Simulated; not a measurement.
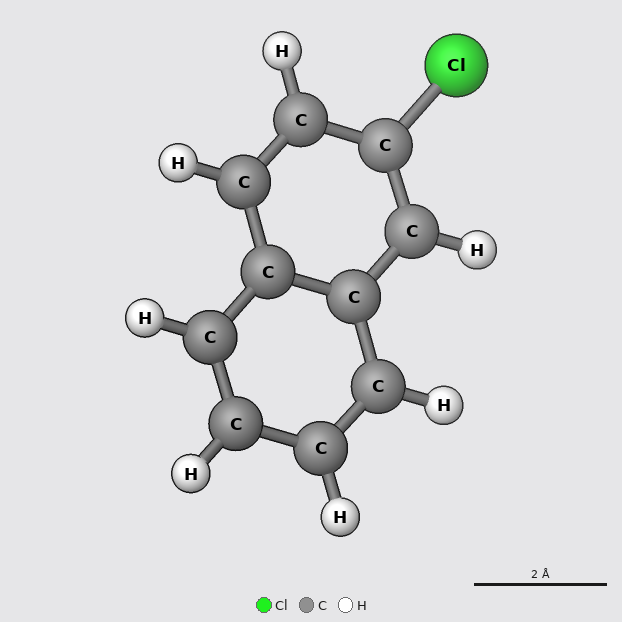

The picture shows the input geometry.

Input file:

```yaml
crystal:
  periodic: [false, false, false]
  atoms:
    - {symbol: Cl, position_ang: [2.903405, -2.976797, -0.266129]}
    - {symbol: C, position_ang: [1.830429, -1.623108, -0.304186]}
    - {symbol: C, position_ang: [2.165736, -0.523254, -1.115425]}
    - {symbol: C, position_ang: [1.330388, 0.556194, -1.158856]}
    - {symbol: C, position_ang: [0.137314, 0.588424, -0.404984]}
    - {symbol: C, position_ang: [-0.740942, 1.692223, -0.433798]}
    - {symbol: C, position_ang: [-1.889086, 1.691372, 0.308953]}
    - {symbol: C, position_ang: [-2.210481, 0.583156, 1.115715]}
    - {symbol: C, position_ang: [-1.379623, -0.501642, 1.164889]}
    - {symbol: C, position_ang: [-0.187200, -0.530000, 0.409303]}
    - {symbol: C, position_ang: [0.687369, -1.636783, 0.442144]}
    - {symbol: H, position_ang: [3.080791, -0.548850, -1.693125]}
    - {symbol: H, position_ang: [1.580711, 1.408497, -1.781358]}
    - {symbol: H, position_ang: [-0.488819, 2.543667, -1.057020]}
    - {symbol: H, position_ang: [-2.556649, 2.544620, 0.279375]}
    - {symbol: H, position_ang: [-3.123178, 0.593323, 1.700294]}
    - {symbol: H, position_ang: [-1.625669, -1.356253, 1.785902]}
    - {symbol: H, position_ang: [0.448003, -2.493790, 1.060106]}
basis:
  gaussian: {orbitals: def2-SVP}
hamiltonian: {xc: {name: r2SCAN}, dispersion: d3bj}
md: {timestep: 2 fs, n_steps: 20, ensemble: nvt_langevin, temperature: 1500, initial_velocities: maxwell_boltzmann, friction: 0.01, seed: 450}
```

Command:

```sh
dft run in.yaml --threads 4 --pin off --events-out ev --progress --plain --max-ram 66560MiB --backend cuda --devices 0, --max-vram 37GiB
```

Output (its end):

```
mean field -22986.91430275 eV, -844.7535195361 hartree, gradient 1.4e-5 eV, S^2 0.000000; 1 other end points of the search recorded, 0 dependent functions left out
the calculation of the forces begins
reference -22986.91431403 eV, -844.7535199504 hartree; 42, 42 occupied and 151, 151 virtual orbitals, 2181 factors
md step    20: t =    40.00 fs  T =   938.3 K  F+E_penalty+E_count = -22987.10585802 eV  E_kin = 2.183011 eV  (57 SCF iters, 5 dispersion substeps)
Total energy: -22987.10586929 eV, -844.7605594766 hartree
Atom 0 at     2.947888    -2.842360    -0.274589 Å, force     0.792614     0.351559    -0.337439 eV/Å
Atom 1 at     1.899444    -1.437955    -0.413816 Å, force    -0.146799    -2.006384     0.870837 eV/Å
Atom 2 at     2.283702    -0.225952    -0.938615 Å, force    -2.330506     2.519436    -0.402268 eV/Å
Atom 3 at     1.230032     0.755599    -1.070390 Å, force     1.270238    -3.548742     0.399580 eV/Å
Atom 4 at    -0.065806     0.510255    -0.577242 Å, force     0.887734    -0.742273     2.617175 eV/Å
Atom 5 at    -0.889275     1.634711    -0.359730 Å, force    -1.863792    -0.122547    -0.668612 eV/Å
Atom 6 at    -1.955224     1.663022     0.535116 Å, force    -0.588608     0.419781     1.263350 eV/Å
Atom 7 at    -2.077984     0.582018     1.450513 Å, force    -1.011780    -2.275062    -0.575094 eV/Å
Atom 8 at    -1.392376    -0.567585     1.125736 Å, force     1.125243    -0.985452     1.455535 eV/Å
Atom 9 at    -0.291199    -0.688679     0.275287 Å, force     0.418365     2.203985    -2.548926 eV/Å
Atom 10 at     0.675762    -1.704214     0.175712 Å, force    -0.662419     0.747604     0.354219 eV/Å
Atom 11 at     3.296966     0.095996    -1.069579 Å, force     0.785813    -0.198244    -0.538918 eV/Å
Atom 12 at     1.436974     1.688901    -1.484814 Å, force     0.564830     1.903134    -0.791844 eV/Å
Atom 13 at    -0.766382     2.373072    -1.130033 Å, force    -0.003750     1.130275    -0.132616 eV/Å
Atom 14 at    -2.724605     2.456026     0.694775 Å, force     0.961133     0.072201    -0.645004 eV/Å
Atom 15 at    -2.824286     0.234745     2.251755 Å, force     0.504908     2.027825    -0.976377 eV/Å
Atom 16 at    -1.474031    -1.378042     1.822667 Å, force    -0.441795    -0.947189     0.474609 eV/Å
Atom 17 at     0.587728    -2.618493     0.737408 Å, force    -0.261428    -0.549905     0.181795 eV/Å
Dipole moment:    -0.186160     0.324570     0.086667 e Å
```

The calculation finished and met its thresholds.

The run behind this (18 atoms in its input) needed 39 s (wall time) on one NVIDIA H100 GPU, with 4 threads of AMD EPYC 7R13. The host and GPU were shared, so the time is rough. The program was a development build.
